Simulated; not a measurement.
**BrFH$_{6}$Si$_{3}$: density, localisation and related maps**

The calculation's input:

```
crystal:
  periodic: [false, false, false]
  atoms:
    - {symbol: Br, position_ang: [1.215631, 2.145648, -0.583573]}
    - {symbol: F, position_ang: [0.668518, 0.848544, 2.236687]}
    - {symbol: Si, position_ang: [0.112575, 0.685557, 0.712511]}
    - {symbol: Si, position_ang: [0.587532, -1.496968, -0.019368]}
    - {symbol: Si, position_ang: [2.883011, -1.975995, 0.237790]}
    - {symbol: H, position_ang: [-1.316730, 1.093554, 0.721720]}
    - {symbol: H, position_ang: [-0.238819, -2.455451, 0.777310]}
    - {symbol: H, position_ang: [0.177494, -1.592937, -1.452642]}
    - {symbol: H, position_ang: [3.254257, -1.869259, 1.678008]}
    - {symbol: H, position_ang: [3.692699, -1.009279, -0.556812]}
    - {symbol: H, position_ang: [3.160481, -3.362147, -0.240344]}
basis:
  gaussian:
    orbitals: def2-SVPD
hamiltonian:
  xc: pbe0
output:
  forces: true
  orbitals: {seedname: orbitals}
```

Run with:

```sh
dft run input.yaml --threads 2 --pin off --max-ram 5220MiB --events-out events.jsonl --progress --plain --runs-dir runs
```

Geometry: B3LYP/def2-SVP.

Computed with isolated molecule in a Gaussian basis; Kohn-Sham density functional theory, functional PBE0.

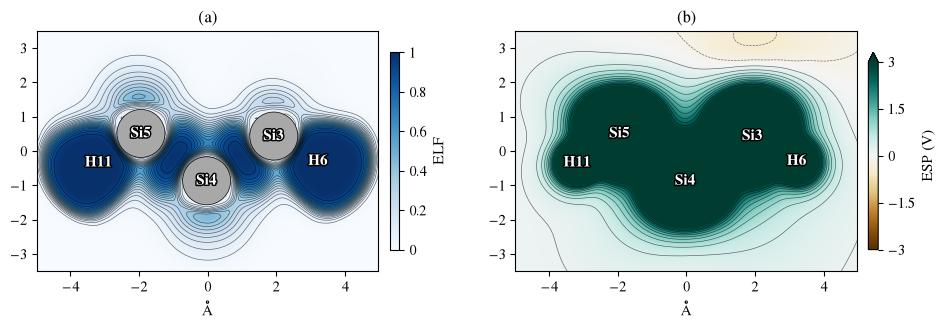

Figure 1. (a) ELF; (b) electrostatic potential on the plane of atoms Si3, Si4 and Si5. Grey discs cover the atomic cores in the ELF map.

Interpret the plot.

The plane passes through Si and H nuclei. Si–Si (2.35 Å): the ELF peaks at about 1 between the atoms, as expected for a shared electron pair. Si–H (1.49 Å): the ELF climbs to about 1 towards the hydrogen, as it does in any bond to H. In this plane, outside the dense part of the molecule, the potential is most negative (−0.5 V) near F2, which lies off the plane.

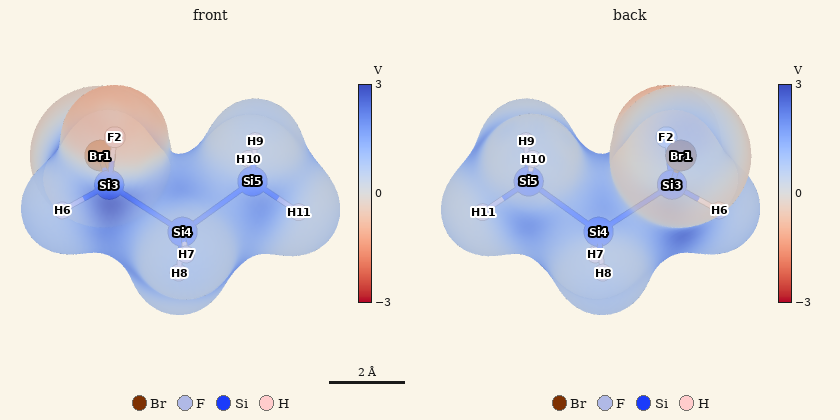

Figure 2. The electrostatic potential painted on the density surface at 0.004 e/bohr³, seen from the front and from behind; red is negative and blue positive.

Where is the surface potential most negative and most positive?

The most negative region (about −0.9 V, or −21 kcal/mol for a unit charge) lies over F2, the most positive (about +2.3 V, or +53 kcal/mol for a unit charge) over Si3. Br1 shows a σ-hole: about +0.9 V, or +21 kcal/mol for a unit charge at the tip opposite its bond, against about −0.2 V on its flanks.

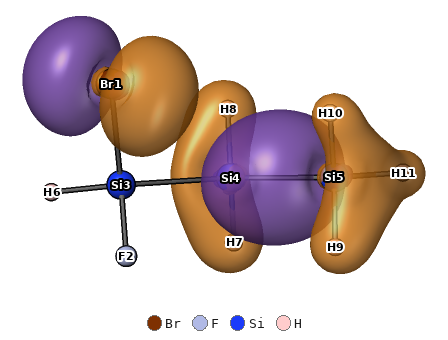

Figure 3. The HOMO−1 at ±0.1 Å⁻³ᐟ² (orange and purple are the two phases), seen from one side.

What is the character of this orbital?

By Hirshfeld shares it lies mainly on Br1 (about 35 %), Si4 (about 25 %) and Si5 (about 20 %). Its energy is −8.77 eV.

Run time: the run behind this (11 atoms in its input) took 7.2 s of wall time on 2 threads of Intel Xeon Platinum 8488C (Sapphire Rapids). The host was shared with other jobs. The program was a development build.
